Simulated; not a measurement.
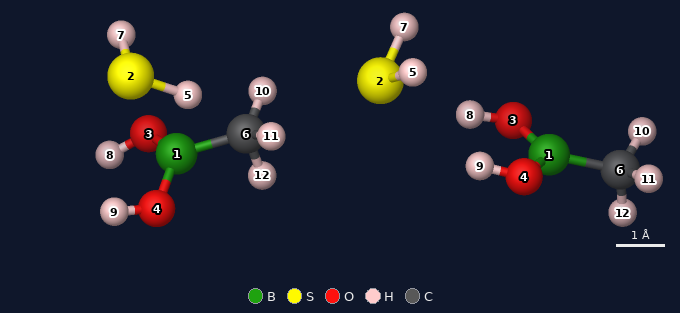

Two geometries of CH$_{7}$BO$_{2}$S (started from a transition state, displaced along its imaginary mode), drawn at one scale. One is the start of a relaxation, the other its converged end. Style: ball-and-stick. Shown at a tilt.

Theory: RKS PBE0-D4/def2-TZVP. Settings: force threshold 0.005 eV/Å; at most 200 steps.

**Which one is relaxed?**

The right one is the relaxed one. The atom that moves furthest after the best rigid fit is H5 (2.80 Å). Largest moves by element: H 2.80 Å, S 1.93 Å, C 1.20 Å, O 0.97 Å, B 0.69 Å. Near-neighbour distances that change, for instance: B1–H5 1.599 → 4.125 Å, B1–S2 2.426 → 4.072 Å, B1–O3 1.415 → 1.371 Å, B1–C6 1.535 → 1.566 Å. Bond angles that change, for instance: B1–C6–H12 90.9° → 109.4°, B1–C6–H11 121.9° → 112.1°, B1–O4–H9 120.6° → 113.1°. Among other motions, groups turn about B1–O4 by about 50°. The energy falls by 31.9 kcal/mol in 41 accepted moves (49 points after the start). Largest force component: 2.4 eV/Å at the start, 0.0028 eV/Å at the end. The line search rejected the trial steps at points 10, 15, 18, 19, 23, 38, 40, 41 of the run, counted from 0.

Timing: the PBE0-D4/def2-TZVP run behind this (12 atoms in its input) took 80 s of wall time on 8 threads of Arm Neoverse V2. Command: `dft run in.yaml --threads 8 --pin off --events-out ev --progress --plain --max-ram 19148MiB`. The host was shared, so the time is rough. The program was a development build.
